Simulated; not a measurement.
**BeCl: which structure is lowest**

Aim: relax 2 candidate structures of BeCl by the same steps and rank them by energy.

Computed with an electronic-structure code (DFT PBE, scalar-relativistic, plane waves, PAW, unless a step's input says otherwise).

**1. Starting point**

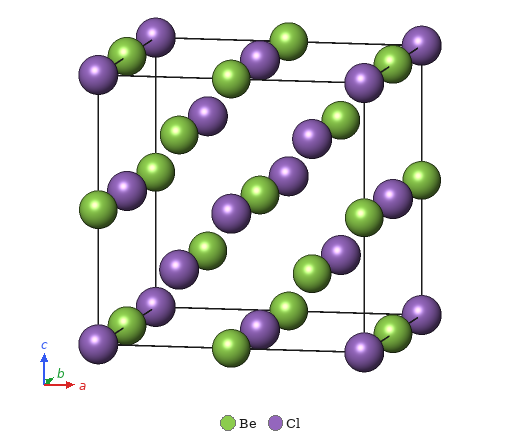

The starting structure, seen slightly off an axis (beryllium green, chlorine purple). Atoms on the faces are drawn again on the opposite ones. The cell drawn here is the conventional one.

Structure file:

```xyz
4
Lattice="0.0000 3.3016 3.3016 3.3016 0.0000 3.3016 3.3016 3.3016 0.0000" Properties=species:S:1:pos:R:3 pbc="T T T"
Be    3.3016    3.3016    3.3016
Be    4.9524    4.9524    4.9524
Cl    0.0000    0.0000    0.0000
Cl    1.6508    1.6508    1.6508
```

This is candidate A: NaTl (B32) type (Fd-3m, No. 227).

**2. A first look at the start (candidate A)**

Contents of input.yaml:

```yaml
crystal:
  lattice:
    - [0.0, 3.3016298453, 3.3016298453]
    - [3.3016298453, 0.0, 3.3016298453]
    - [3.3016298453, 3.3016298453, 0.0]
  atoms:
    - { symbol: Be, position: [0.5, 0.5, 0.5] }
    - { symbol: Be, position: [0.75, 0.75, 0.75] }
    - { symbol: Cl, position: [0.0, 0.0, 0.0] }
    - { symbol: Cl, position: [0.25, 0.25, 0.25] }
basis:
  ecutwfc: 420
kpoints:
  mp_grid: { grid: [6, 6, 6] }
hamiltonian:
  xc: pbe
scf:
  occupations: { method: gaussian, width: 0.1 }
  lower_state_search: "off"
output:
  forces: true
  stress: true
  eigenvalues: true
```

On the command line:

```bash
$ dft run input.yaml --threads 1 --pin off --max-ram 2560MiB --backend cpu --events-out ev --progress --plain --runs-dir out
```

The log of the run, shortened:

```text
[...]
SCF converged after 6 iterations
Free energy (F): -2340.511943 eV
[...]
E sigma→0 (E₀):  -2340.502692 eV
Entropy (-TS):   -0.018503 eV (-4.626 meV/atom)
Fermi energy:    4.777827 eV
[...]
--- Forces (eV/Å), atoms counted from 1 ---
  atom   1  Be    -0.00000000     0.00000000     0.00000000
  atom   2  Be     0.00000000     0.00000000    -0.00000000
  atom   3  Cl     0.00000000     0.00000000     0.00000000
  atom   4  Cl     0.00000000     0.00000000     0.00000000
[...]
--- Stress (GPa, compression-positive) ---
       -0.574001      -0.000000       0.000000
       -0.000000      -0.574001      -0.000000
       -0.000000       0.000000      -0.574001
  P = ⅓ Tr σ = -0.5740 GPa (-5.740 kbar)
--- Band table (eV; the first three rows and the last of 16) ---
  k-point 0: bands = ["-11.7450", "-9.3670", "0.4566", "0.4566", "0.4566", "1.5540", "1.6311", "1.6311", "1.6311", "6.3627", "6.3627", "6.3627", "8.7372"]
[...]
```

Wall time 1 s (1 thread of Intel Xeon Platinum 8488C (Sapphire Rapids), shared host); peak memory 0.33 GiB.

From the probe: pressure -0.6 GPa, largest force 0.00 eV/Å, gap on this mesh none (metal). The gap decides the next run's mesh: 12×12×12 points.

**3. Full relaxation (candidate A)**

input.yaml, as its differences from that of step 2:

```diff
@@ -13,3 +13,3 @@
 kpoints:
-  mp_grid: { grid: [6, 6, 6] }
+  mp_grid: { grid: [12, 12, 12] }
 hamiltonian:
@@ -18,3 +18,2 @@
   occupations: { method: gaussian, width: 0.1 }
-  lower_state_search: "off"
 output:
@@ -23 +22,6 @@
   eigenvalues: true
+relax:
+  adjacent_minimum: "off"
+  f_tol: 0.01
+  max_steps: 80
+  cell: { stress_tol: 0.05 }
```

On the command line:

```bash
$ dft run input.yaml --threads 1 --pin off --max-ram 2560MiB --backend cpu --events-out ev --progress --plain --runs-dir out
```

The log of the run:

```text
Warning: RAYON_NUM_THREADS=1 ignored (pool sized by the plan → 1); use --threads N
Engine: dft, x86_64-unknown-linux-gnu
Pseudopotentials: kind: paw
Pseudopotential: Be, paw, valence charge 2, recommended cutoff 420 eV (normal), Be.paw
Pseudopotential: Cl, paw, valence charge 7, recommended cutoff 420 eV (normal), Cl.paw
Functional definition: PBE
  parameter kappa = 0.804
  parameter beta = 0.06672455060314922
  exchange = pbe_x(kappa = kappa, mu = beta*pi^2/3)
  correlation = pbe_c(beta = beta)
Crystal: 4 atoms, lattice volume = 71.981 Å³
Basis set: ecut = 420 eV, 1411 PW (Γ), exchange–correlation on 64×64×64 points (8 copies of the dense FFT grid, shifted against one another)
Bands: 13, of which v1, the nominal top of the filled ones, is band 9 counted from 1 (8 counted from 0)
Symmetry: 48 space group operations
Space group: Fd-3m (ITA 227), of the structure as read, at distance tolerance 4.2e-5 Å
k-points: 72 of 1728
Non-local potential: Be, projectors of the file, l = 0: 2, l = 1: 2, l = 2: 1
Non-local potential: Cl, projectors of the file, l = 0: 2, l = 1: 2, l = 2: 2
PAW form: soft (Blöchl's): semilocal exchange-correlation on the pseudo side does not see the compensation charge
PAW one-centre angular grid: Be, 110 points (default); XC on 64 Gauss nodes
PAW one-centre angular grid: Cl, 110 points (default); XC on 64 Gauss nodes
Initial density: superposition of atomic densities (neutral atoms: chi_scale 0, normalization atom), corrected by the library's trained network
Initial wavefunctions: pseudopotential atomic-orbital guess
Functional: x = pbe(κ = 0.804, μ = 0.2195149727645171), c = pbe(β = 0.06672455060314922)
SCF iter   1: F=—  HF=-2340.534141 eV  |F-HF|=—  |Δ(HF+E_count)|=         —  Δρ=4.26e-3  dr2=3.30e-2  ethr=1.77e-3  ⟨swp⟩=6.0  Hψ=5574  notcnv=0
preconditioner: auto → Kerker (q_TF=auto, 2.166 Å⁻¹)  [metal: Δε(μ)=0.012 eV  Ē_g=8.269 eV  σ=0.100 eV  W_gap=0.07  n_scr=14 (ndim 8)  ℏωp=18.6 eV  f_vac=0.000  D(μ)=3.12/eV (n_scr^D=26)]
SCF iter   2: F=—  HF=-2340.529050 eV  |F-HF|=—  |Δ(HF+E_count)|=   5.09e-3  Δρ=2.43e-3  dr2=1.13e-2  ethr=1.83e-4  ⟨swp⟩=1.0  Hψ=1512  notcnv=0
SCF iter   3: F=—  HF=-2340.526776 eV  |F-HF|=—  |Δ(HF+E_count)|=   2.27e-3  Δρ=4.65e-4  dr2=2.26e-4  ethr=6.28e-5  ⟨swp⟩=1.7  Hψ=1185  notcnv=0
SCF iter   4: F=—  HF=-2340.526725 eV  |F-HF|=—  |Δ(HF+E_count)|=   5.11e-5  Δρ=6.76e-5  dr2=1.68e-6  ethr=1.26e-6  ⟨swp⟩=2.2  Hψ=1580  notcnv=0
SCF iter   5: F=—  HF=-2340.526726 eV  |F-HF|=—  |Δ(HF+E_count)|=   9.04e-7  Δρ=1.74e-5  dr2=2.40e-7  ethr=9.33e-9  ⟨swp⟩=2.7  Hψ=1677  notcnv=0
SCF iter   6: F=-2340.526726 eV  HF=-2340.526726 eV  |F-HF|=2.53e-10  |Δ(HF+E_count)|=   6.12e-8  Δρ=2.59e-6  dr2=6.49e-9  ethr=5.56e-10  ⟨swp⟩=4.5  Hψ=3368  notcnv=0
SCF 1 converged in 6 iterations: F = -2340.526726 eV  dr2 = 6.49e-9
relax step   1: F+E_penalty+E_count = -2340.52672633 eV  Δ(F+E_penalty+E_count) = +0.000e0 eV  max|allowed force component| = 2.082e-17 eV/Å  Δτ_max = 0.0000 Å  P = -0.872 GPa  Ω = 71.981 Å³  (6 SCF iters, dr2 threshold 1.00e-7 eV, accepted)
Crystal: 4 atoms, lattice volume = 69.848 Å³
Basis set: ecut = 420 eV, 1363 PW (Γ), exchange–correlation on 64×64×64 points (8 copies of the dense FFT grid, shifted against one another)
Initial density: handed on by an earlier stage of this run
Initial wavefunctions: those handed on with the density
iter 1 solved again at ethr=3.96e-5 eV; its pass at ethr=3.10e-3 eV (dr2=7.14e-3 eV) is discarded
SCF iter   1: F=—  HF=-2340.533077 eV  |F-HF|=—  |Δ(HF+E_count)|=         —  Δρ=1.87e-3  dr2=6.92e-3  ethr=3.96e-5  ⟨swp⟩=1.0  Hψ=6335  notcnv=0
preconditioner: auto → Kerker (q_TF=auto, 2.176 Å⁻¹)  [metal: Δε(μ)=0.042 eV  Ē_g=8.463 eV  σ=0.100 eV  W_gap=0.22  n_scr=14 (ndim 8)  ℏωp=18.9 eV  f_vac=0.000  D(μ)=3.12/eV (n_scr^D=26)]
SCF iter   2: F=—  HF=-2340.531894 eV  |F-HF|=—  |Δ(HF+E_count)|=   1.18e-3  Δρ=1.04e-3  dr2=2.27e-3  ethr=3.85e-5  ⟨swp⟩=1.0  Hψ=936  notcnv=0
SCF iter   3: F=—  HF=-2340.531309 eV  |F-HF|=—  |Δ(HF+E_count)|=   5.85e-4  Δρ=1.95e-4  dr2=4.91e-5  ethr=1.26e-5  ⟨swp⟩=1.6  Hψ=1152  notcnv=0
SCF iter   4: F=—  HF=-2340.531286 eV  |F-HF|=—  |Δ(HF+E_count)|=   2.29e-5  Δρ=3.46e-5  dr2=6.44e-7  ethr=2.73e-7  ⟨swp⟩=2.2  Hψ=1430  notcnv=0
iter 5 did not close the SCF: its close was put off for the readings that it lacked (scf_convergence_deferred on its scf_iter line)
SCF iter   5: F=-2340.531287 eV  HF=-2340.531287 eV  |F-HF|=4.62e-9  |Δ(HF+E_count)|=   2.34e-7  Δρ=5.30e-6  dr2=1.97e-8  ethr=3.58e-9  ⟨swp⟩=2.1  Hψ=1598  notcnv=0
SCF iter   6: F=-2340.531287 eV  HF=-2340.531287 eV  |F-HF|=3.87e-10  |Δ(HF+E_count)|=   8.79e-9  Δρ=9.73e-7  dr2=4.88e-10  ethr=1.09e-10  ⟨swp⟩=1.0  Hψ=2846  notcnv=0
SCF 2 converged in 6 iterations: F = -2340.531287 eV  dr2 = 4.88e-10
relax step   2: F+E_penalty+E_count = -2340.53128666 eV  Δ(F+E_penalty+E_count) = -4.560e-3 eV  max|allowed force component| = 5.349e-17 eV/Å  Δτ_max = 0.0000 Å  P = +0.225 GPa  Ω = 69.848 Å³  energy of the carried Pulay correction = +1.036e-4 eV  (6 SCF iters, dr2 threshold 4.00e-7 eV, accepted)
Crystal: 4 atoms, lattice volume = 70.276 Å³
iter 1 solved again at ethr=1.70e-6 eV; its pass at ethr=3.10e-3 eV (dr2=3.06e-4 eV) is discarded
SCF iter   1: F=—  HF=-2340.531648 eV  |F-HF|=—  |Δ(HF+E_count)|=         —  Δρ=3.88e-4  dr2=3.02e-4  ethr=1.70e-6  ⟨swp⟩=1.0  Hψ=5405  notcnv=0
preconditioner: auto → Kerker (q_TF=auto, 2.174 Å⁻¹)  [metal: Δε(μ)=0.024 eV  Ē_g=8.479 eV  σ=0.100 eV  W_gap=0.13  n_scr=14 (ndim 8)  ℏωp=18.8 eV  f_vac=0.000  D(μ)=3.10/eV (n_scr^D=26)]
SCF iter   2: F=—  HF=-2340.531594 eV  |F-HF|=—  |Δ(HF+E_count)|=   5.37e-5  Δρ=2.18e-4  dr2=1.01e-4  ethr=1.68e-6  ⟨swp⟩=1.0  Hψ=936  notcnv=0
SCF iter   3: F=—  HF=-2340.531558 eV  |F-HF|=—  |Δ(HF+E_count)|=   3.63e-5  Δρ=4.31e-5  dr2=1.89e-6  ethr=5.61e-7  ⟨swp⟩=1.8  Hψ=1198  notcnv=0
iter 4 did not close the SCF: its close was put off for the readings that it lacked (scf_convergence_deferred on its scf_iter line)
SCF iter   4: F=-2340.531557 eV  HF=-2340.531557 eV  |F-HF|=6.10e-9  |Δ(HF+E_count)|=   5.41e-7  Δρ=6.89e-6  dr2=1.89e-8  ethr=1.05e-8  ⟨swp⟩=2.3  Hψ=1582  notcnv=0
iter 5 did not close the SCF: its close was put off for the readings that it lacked (scf_convergence_deferred on its scf_iter line)
SCF iter   5: F=-2340.531557 eV  HF=-2340.531557 eV  |F-HF|=3.79e-10  |Δ(HF+E_count)|=   1.06e-8  Δρ=1.80e-6  dr2=2.67e-9  ethr=1.05e-10  ⟨swp⟩=2.8  Hψ=1725  notcnv=0
SCF iter   6: F=-2340.531557 eV  HF=-2340.531557 eV  |F-HF|=2.68e-11  |Δ(HF+E_count)|=  3.94e-10  Δρ=3.45e-7  dr2=1.19e-10  ethr=1.48e-11  ⟨swp⟩=1.0  Hψ=2813  notcnv=0
SCF 3 converged in 6 iterations: F = -2340.531557 eV  dr2 = 1.19e-10
relax step   3: F+E_penalty+E_count = -2340.53155707 eV  Δ(F+E_penalty+E_count) = -2.704e-4 eV  max|allowed force component| = 1.191e-16 eV/Å  Δτ_max = 0.0000 Å  P = -0.006 GPa  Ω = 70.276 Å³  energy of the carried Pulay correction = +8.256e-5 eV  (6 SCF iters, dr2 threshold 1.27e-7 eV, accepted)
Initial wavefunctions: pseudopotential atomic-orbital guess (no wavefunctions were taken with the density)
iter 1 solved again at ethr=5.48e-7 eV; its pass at ethr=3.10e-3 eV (dr2=9.86e-5 eV) is discarded
SCF iter   1: F=—  HF=-2340.531492 eV  |F-HF|=—  |Δ(HF+E_count)|=         —  Δρ=6.94e-6  dr2=8.20e-9  ethr=5.48e-7  ⟨swp⟩=2.4  Hψ=7664  notcnv=0
eigensolver tolerance schedule: the retry pair's looser diagonalisation over-reported the residual by 12031.28 of it (diagonalisation noise at an unbounded share of the residual, at the tolerance the schedule requests for it); recorded, not acted on — ethr = c·dr2/N_el stays at c = 1.0e-1
preconditioner: auto → Kerker (q_TF=auto, 2.174 Å⁻¹)  [metal: Δε(μ)=0.024 eV  Ē_g=8.470 eV  σ=0.100 eV  W_gap=0.13  n_scr=14 (ndim 8)  ℏωp=18.8 eV  f_vac=0.000  D(μ)=3.10/eV (n_scr^D=26)]
SCF iter   2: F=—  HF=-2340.531481 eV  |F-HF|=—  |Δ(HF+E_count)|=   1.12e-5  Δρ=3.30e-6  dr2=1.45e-9  ethr=4.55e-11  ⟨swp⟩=3.2  Hψ=2078  notcnv=0
SCF iter   3: F=—  HF=-2340.531481 eV  |F-HF|=—  |Δ(HF+E_count)|=   1.07e-8  Δρ=1.66e-6  dr2=4.01e-10  ethr=8.05e-12  ⟨swp⟩=2.8  Hψ=1523  notcnv=0
iter 4 did not close the SCF: its close was put off for the readings that it lacked (scf_convergence_deferred on its scf_iter line)
SCF iter   4: F=-2340.531481 eV  HF=-2340.531481 eV  |F-HF|=2.27e-12  |Δ(HF+E_count)|=   3.55e-9  Δρ=8.08e-8  dr2=6.18e-12  ethr=2.23e-12  ⟨swp⟩=2.0  Hψ=1473  notcnv=0
iter 5 did not close the SCF: its close was put off for the readings that it lacked (scf_convergence_deferred on its scf_iter line)
SCF iter   5: F=-2340.531481 eV  HF=-2340.531481 eV  |F-HF|=4.55e-13  |Δ(HF+E_count)|=  4.55e-13  Δρ=2.47e-8  dr2=8.92e-13  ethr=1.00e-12  ⟨swp⟩=1.0  Hψ=936  notcnv=0
iter 6 did not close the SCF: its close was put off for the readings that it lacked (scf_convergence_deferred on its scf_iter line)
SCF iter   6: F=-2340.531481 eV  HF=-2340.531481 eV  |F-HF|=1.36e-12  |Δ(HF+E_count)|=  4.55e-13  Δρ=1.15e-8  dr2=1.55e-13  ethr=1.00e-12  ⟨swp⟩=1.0  Hψ=936  notcnv=0
iter 7 did not close the SCF: its close was put off for the readings that it lacked (scf_convergence_deferred on its scf_iter line)
SCF iter   7: F=-2340.531481 eV  HF=-2340.531481 eV  |F-HF|=0.00e0  |Δ(HF+E_count)|=    0.00e0  Δρ=3.96e-9  dr2=1.61e-14  ethr=1.00e-12  ⟨swp⟩=1.0  Hψ=936  notcnv=0
SCF iter   8: F=-2340.531481 eV  HF=-2340.531481 eV  |F-HF|=4.55e-13  |Δ(HF+E_count)|=    0.00e0  Δρ=1.03e-9  dr2=1.03e-15  ethr=1.00e-12  ⟨swp⟩=1.0  Hψ=2160  notcnv=0
SCF 4 converged in 8 iterations: F = -2340.531481 eV  dr2 = 1.03e-15
relax step   4: F+E_penalty+E_count = -2340.53148077 eV  Δ(F+E_penalty+E_count) = +7.630e-5 eV  max|allowed force component| = 1.133e-16 eV/Å  Δτ_max = 0.0000 Å  P = -0.007 GPa  Ω = 70.276 Å³  stress off target by 7.47e-3 GPa  SCF on the basis re-selected at this cell (its energy is not comparable with the rows above)  (8 SCF iters)
basis re-selected at this cell: Δ(F+E_penalty+E_count) = +7.630e-5 eV, ΔP = -0.001 GPa vs the last step (what re-selecting the basis moved, of the pressure what is left beyond the Pulay correction that the steps carried, after the strain that the cell walked since its last selection, with what the two solves' SCF thresholds leave and, on support functions, any second-order correction that the steps lacked; it is no measure of the basis error at this ecutwfc). This SCF's stress stands 7.47e-3 GPa from its target on what of the cell is left free (relax.cell.stress_tol is 5.00e-2 GPa) and its largest allowed force component is 1.13e-16 eV/Å (relax.f_tol is 1.00e-2 eV/Å): within both
SCF converged after 8 iterations
Free energy (F): -2340.531481 eV
Harris-Foulkes:  -2340.531481 eV  (|F-HF|=4.55e-13)
Internal energy: -2340.515969 eV  (E = F + TS)
E sigma→0 (E₀):  -2340.523725 eV
Entropy (-TS):   -0.015512 eV (-3.878 meV/atom)
Fermi energy:    5.024838 eV
--- Per-component energies (eV) ---
  E_band       = -21.368263
  E_kinetic    = 347.987259
  E_local      = -492.923059  (includes V_loc(G=0)·N_el)
  E_nonlocal   = 67.889769
  E_hartree    = 164.078935
  E_xc         = -247.127740
  E_vxc        = -277.174135  (∫ρ·V_xc dr)
  E_paw        = -1436.411095  (= ΣΔE_a)
  E_vpaw       = 4.693847  (= ΣTr[D̂ρ^β])
  E_aug_tail   = 0.000185  (compensation charges beyond the density's cutoff)
  E_ewald      = -744.010222
  E_smearing   = -0.015512  (= −TS)
  E_closure    = 0.000000  (closes the sum)
  Σ components = -2340.531481   (vs F -2340.531481, Δ=0.00e0)
--- Forces (eV/Å), atoms counted from 1 ---
  atom   1  Be    -0.00000000     0.00000000    -0.00000000
  atom   2  Be     0.00000000    -0.00000000     0.00000000
  atom   3  Cl     0.00000000     0.00000000    -0.00000000
  atom   4  Cl    -0.00000000    -0.00000000     0.00000000
  max |Σ_I F_I| component: 6.48e-17 eV/Å
--- Stress (GPa, compression-positive) ---
       -0.007470      -0.000000      -0.000000
       -0.000000      -0.007470       0.000000
       -0.000000       0.000000      -0.007470
  P = ⅓ Tr σ = -0.0075 GPa (-0.075 kbar)
--- Band table (eV; the first three rows and the last of 72) ---
  k-point 0: bands = ["-11.6644", "-9.1607", "0.5794", "0.5794", "0.5794", "1.7868", "1.7868", "1.7868", "1.8072", "6.5994", "6.5994", "6.5994", "9.1619"]
  k-point 1: bands = ["-11.6354", "-9.1982", "0.3965", "0.5152", "0.5152", "1.3581", "1.8584", "1.8584", "2.5176", "6.5254", "6.5503", "6.5503", "9.3645"]
  k-point 2: bands = ["-11.5513", "-9.3051", "-0.1206", "0.3717", "0.3717", "1.4311", "2.0143", "2.0143", "3.2199", "6.3706", "6.4621", "6.4621", "9.7264"]
  k-point 71: bands = ["-10.4843", "-10.4843", "-1.2918", "-1.2918", "1.0672", "1.0672", "2.9232", "2.9232", "5.0655", "5.0655", "7.1320", "7.1320", "10.9317"]
--- Relaxed structure (3 steps of the walk, 3 accepted, 1 SCFs on fresh bases) ---
  F+E_penalty+E_count = -2340.53148077 eV   max|allowed force component| = 1.133e-16 eV/Å   (the final SCF, on the basis selected at the relaxed cell)
  cell:  # Å, volume = 70.2761 Å³
    - [-1.783380211513456e-34, 3.2753616887433505, 3.2753616887433505]
    - [3.2753616887433505, 2.2610713395974175e-34, 3.2753616887433505]
    - [3.2753616887433505, 3.2753616887433505, -4.1399897767276626e-35]
  atoms:
    - { symbol: Be, position: [0.49999999999999994, 0.49999999999999994, 0.49999999999999994] }
    - { symbol: Be, position: [0.75, 0.75, 0.75] }
    - { symbol: Cl, position: [-6.000369227961764e-35, 8.127082372049479e-35, 1.6421263633991569e-34] }
    - { symbol: Cl, position: [0.24999999999999997, 0.24999999999999997, 0.24999999999999997] }
```

Wall time 13 s (1 thread of Intel Xeon Platinum 8488C (Sapphire Rapids), shared host); peak memory 0.4 GiB.

The steps of the relaxation:

| step | energy from step 1 (eV/cell) | largest force component (eV/Å) | pressure (GPa) | volume (Å³) |
| --- | --- | --- | --- | --- |
| 1 | 0.0000 | 0.0000 | -0.87 | 71.98 |
| 2 | -0.0046 | 0.0000 | 0.23 | 69.85 |
| 3 | -0.0048 | 0.0000 | -0.01 | 70.28 |
| 4 | -0.0048 | 0.0000 | -0.01 | 70.28 |

Step 1 is the start. Step 4 repeats the geometry before it on a plane-wave basis chosen anew for that cell, so its energy need not be comparable with the rows above.

Lengths and angles in the start's conventional setting:

|  | before | after | change |
| --- | --- | --- | --- |
| a (Å) | 6.603 | 6.551 | -0.8 % |
| b (Å) | 6.603 | 6.551 | -0.8 % |
| c (Å) | 6.603 | 6.551 | -0.8 % |
| volume (Å³/atom) | 18.00 | 17.57 | -2.4 % |
| shortest distance (Å) | 2.859 | 2.837 | -0.8 % |
| space group (0.01 Å) | Fd-3m | Fd-3m | same |

The run keeps the 48 symmetry operations of the start, so it could not have lowered the symmetry.

**4. Changing settings: xc lda, chi_scale 0.1**

Contents of input.yaml:

```yaml
crystal:
  lattice:
    - [0.0, 3.2753616887, 3.2753616887]
    - [3.2753616887, 0.0, 3.2753616887]
    - [3.2753616887, 3.2753616887, 0.0]
  atoms:
    - { symbol: Be, position: [0.5, 0.5, 0.5] }
    - { symbol: Be, position: [0.75, 0.75, 0.75] }
    - { symbol: Cl, position: [0.0, 0.0, 0.0] }
    - { symbol: Cl, position: [0.25, 0.25, 0.25] }
basis:
  ecutwfc: 420
kpoints:
  mp_grid: { grid: [12, 12, 12] }
hamiltonian:
  xc: lda
scf:
  occupations: { method: gaussian, width: 0.1 }
  initial_density: { chi_scale: 0.1 }
output:
  forces: true
  eigenvalues: true
  stress: true
```

On the command line:

```bash
$ dft run input.yaml --threads 1 --pin off --max-ram 2560MiB --backend cpu --events-out ev --progress --plain --runs-dir out
```

The log of the run, shortened:

```text
Warning: RAYON_NUM_THREADS=1 ignored (pool sized by the plan → 1); use --threads N
[...]
[... 3 set-up lines as earlier in the session ...]
Functional definition: SPW92
[...]
Crystal: 4 atoms, lattice volume = 70.276 Å³
Basis set: ecut = 420 eV, 1363 PW (Γ)
[...]
  atom   3  Cl    -0.00000000    -0.00000000    -0.00000000
  atom   4  Cl     0.00000000    -0.00000000    -0.00000000
[...]
--- Stress (GPa, compression-positive) ---
       -3.777335      -0.000000      -0.000000
       -0.000000      -3.777335      -0.000000
        0.000000       0.000000      -3.777335
  P = ⅓ Tr σ = -3.7773 GPa (-37.773 kbar)
--- Band table (eV; the first three rows and the last of 72) ---
  k-point 0: bands = ["-11.7809", "-9.2260", "0.3613", "0.3613", "0.3613", "1.5912", "1.5912", "1.5912", "1.6933", "6.3962", "6.3962", "6.3962", "9.0331"]
[...]
```

It took 3.1 s on 1 thread of Intel Xeon Platinum 8488C (Sapphire Rapids), shared host; peak memory 0.35 GiB.

| run | ending | energy change | pressure (GPa) | gap (eV) | force (eV/Å) | cycles | time |
| --- | --- | --- | --- | --- | --- | --- | --- |
| step 3 | converged | - | 0.0 | 0.00 | 0.00 | - | 13 s |
| variant | converged | not comparable | -3.8 | 0.00 | 0.00 | 6 | 3.1 s |

A change of functional puts the total energy on another scale; the pressure goes from 0.0 to -3.8 GPa. At this fixed cell a lower pressure means that this functional prefers a smaller volume than the reference.

**5. Candidate B: MnAs type (Pnma, No. 62)**

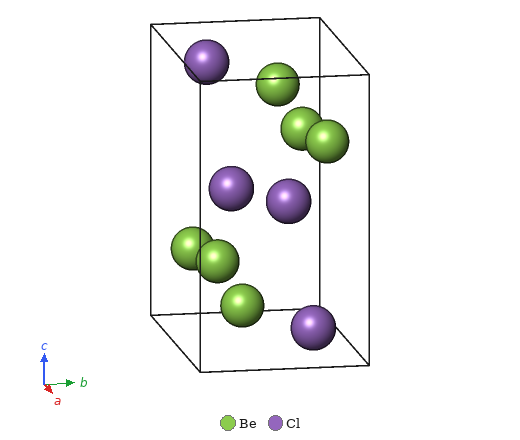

The start of candidate B, seen slightly off an axis (beryllium green, chlorine purple); 1×1×1 cells, with atoms on the faces drawn twice.

```cif
data_structure
_symmetry_space_group_name_H-M 'Pnma'
_symmetry_Int_Tables_number 62
_cell_length_a 5.6890
_cell_length_b 3.6504
_cell_length_c 6.3290
_cell_angle_alpha 90.000
_cell_angle_beta 90.000
_cell_angle_gamma 90.000
_cell_volume 131.43
loop_
_atom_site_label
_atom_site_type_symbol
_atom_site_symmetry_multiplicity
_atom_site_Wyckoff_symbol
_atom_site_fract_x
_atom_site_fract_y
_atom_site_fract_z
_atom_site_occupancy
Be1 Be 4 c 0.99530 0.25000 0.22290 1
Cl1 Cl 4 c 0.27450 0.25000 0.91840 1
```

[end of part 1 of 4]
